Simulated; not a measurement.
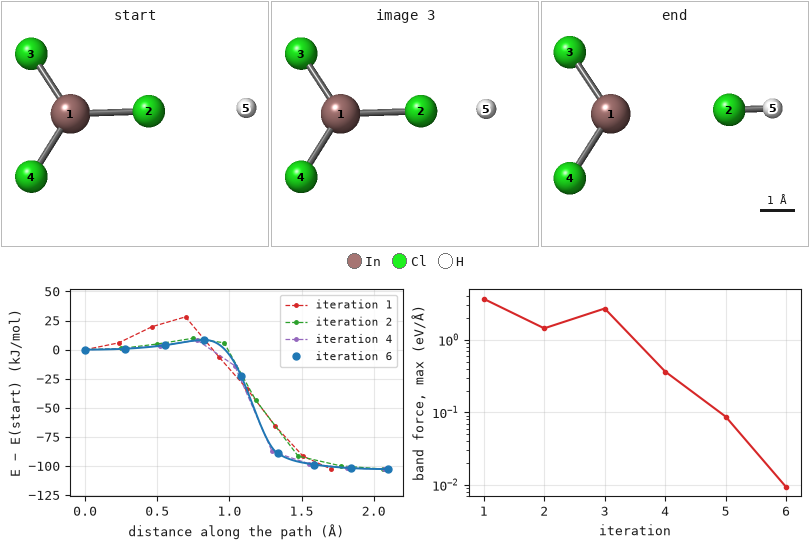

A search for the minimum-energy path of InHCl₃ (multiplicity 2), made up at the start of InCl3 and H by the nudged elastic band. Images are numbered from 0 (start) to 8 (end). The plot follows the band through its iterations. A ball-and-stick model, seen at a tilt.

Computed with UKS B3LYP-D4/def2-SVP.

Input file:
```yaml
crystal:
  periodic: [false, false, false]
  atoms:
    - { symbol: In, position_ang: [0.0, 0.0, -0.129616] }
    - { symbol: Cl, position_ang: [0.0, 0.0, 2.209536] }
    - { symbol: Cl, position_ang: [2.024683, 0.0, -1.297259] }
    - { symbol: Cl, position_ang: [-2.024683, 0.0, -1.297259] }
    - { symbol: H, position_ang: [0.0, 0.0, 5.124597] }
magnetization:
  spin_polarized: true
  initial_magnetization: 1
basis:
  gaussian: { orbitals: def2-SVP }
hamiltonian:
  xc: b3lyp
  dispersion: d4
neb:
  order_check: false
  images: 7
  f_tol: 0.05
  max_iterations: 60
  final_atoms:
    - { symbol: In, position_ang: [0.0, 0.0, -0.2638676] }
    - { symbol: Cl, position_ang: [0.0, 0.0, 3.2769844] }
    - { symbol: Cl, position_ang: [2.07814, 0.0, -1.4864676] }
    - { symbol: Cl, position_ang: [-2.07814, 0.0, -1.4864676] }
    - { symbol: H, position_ang: [0.0, 0.0, 4.5698174] }
  initial_path:
    images:
      - { positions_ang: [[0.0, 0.0, -0.129616], [0.0, 0.0, 2.209536], [2.024683, 0.0, -1.297259], [-2.024683, 0.0, -1.297259], [0.0, 0.0, 5.124597]] }
      - { positions_ang: [[0.0, 0.0, -0.09721205], [0.0, 0.0, 2.32965195], [2.04676225, 0.0, -1.2779443], [-2.04676225, 0.0, -1.2779443], [0.0, 0.0, 4.9334477]] }
      - { positions_ang: [[0.0, 0.0, -0.0648081], [0.0, 0.0, 2.4497679], [2.0688415, 0.0, -1.2586296], [-2.0688415, 0.0, -1.2586296], [0.0, 0.0, 4.7422984]] }
      - { positions_ang: [[0.0, 0.0, -0.03240415], [0.0, 0.0, 2.56988385], [2.09092075, 0.0, -1.2393149], [-2.09092075, 0.0, -1.2393149], [0.0, 0.0, 4.5511491]] }
      - { positions_ang: [[0.0, 0.0, -2.0e-07], [0.0, 0.0, 2.6899998], [2.113, 0.0, -1.2200002], [-2.113, 0.0, -1.2200002], [0.0, 0.0, 4.3599998]] }
      - { positions_ang: [[0.0, 0.0, -0.06596705], [0.0, 0.0, 2.83674595], [2.104285, 0.0, -1.28661705], [-2.104285, 0.0, -1.28661705], [0.0, 0.0, 4.4124542]] }
      - { positions_ang: [[0.0, 0.0, -0.1319339], [0.0, 0.0, 2.9834921], [2.09557, 0.0, -1.3532339], [-2.09557, 0.0, -1.3532339], [0.0, 0.0, 4.4649086]] }
      - { positions_ang: [[0.0, 0.0, -0.19790075], [0.0, 0.0, 3.13023825], [2.086855, 0.0, -1.41985075], [-2.086855, 0.0, -1.41985075], [0.0, 0.0, 4.517363]] }
      - { positions_ang: [[0.0, 0.0, -0.2638676], [0.0, 0.0, 3.2769844], [2.07814, 0.0, -1.4864676], [-2.07814, 0.0, -1.4864676], [0.0, 0.0, 4.5698174]] }
```

Run as
```bash
dft run input.yaml --threads 2 --pin off --max-ram 3072MiB --backend cpu --events-out ev --progress --plain --runs-dir out
```

> How did the profile develop, and is the result final?

The result is final at these settings. The band converged in 6 iterations. The largest component of the band force went from 3.7 to 0.0094 eV/Å. The climbing image converged on the top of the path. Its vibrational analysis gives one imaginary mode (627i cm⁻¹), as a transition state must have. The first iteration put the highest image at 28.2 kJ/mol. Forward barrier 8.3 kJ/mol, backward barrier 110.9 kJ/mol, with image 3 at the top; the reaction energy is −102.6 kJ/mol.

Limits of the set-up: the start holds two separate molecules, 2.9 Å apart at their closest, whose relative position is a soft coordinate.

Cost: 2.7 min on 2 threads of Arm Neoverse V1, with other jobs on the host, peak memory 0.29 GiB.
